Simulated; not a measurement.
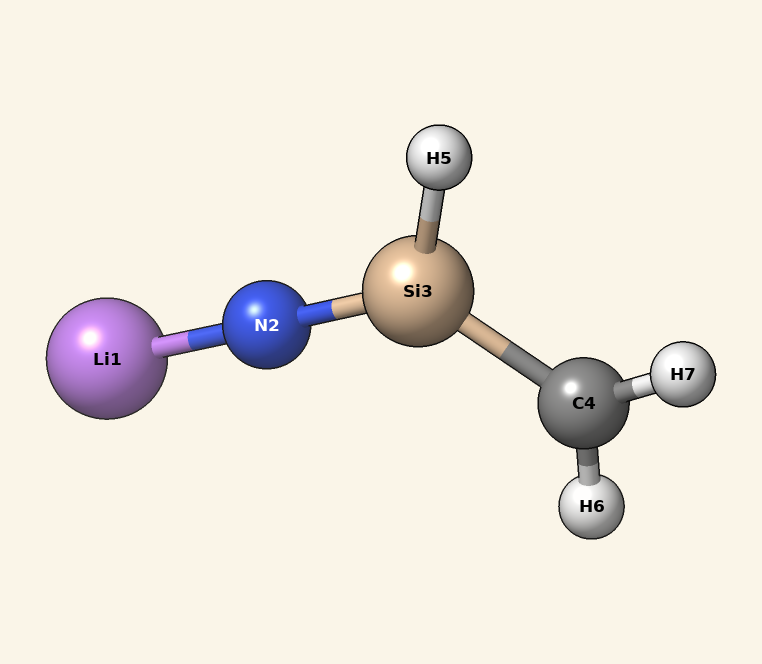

State: neutral, doublet. The computed structure is the end point of a PBE-D4/def2-SVP optimisation. No frequency run is at hand to confirm it as a minimum.

What are the angles Li1–N2–Si3, N2–Si3–C4, N2–Si3–H5, C4–Si3–H5, Si3–C4–H6, Si3–C4–H7, H6–C4–H7?

```tsv
angle	degrees
Li1–N2–Si3	179.5
N2–Si3–C4	126.4
N2–Si3–H5	123.9
C4–Si3–H5	109.7
Si3–C4–H6	121.5
Si3–C4–H7	123.0
H6–C4–H7	115.5
```

Time and hardware: the run behind this (7 atoms in its input) took 27 s of wall time on 2 threads of Arm Neoverse V2. The host was shared with other jobs. The program was a development build.
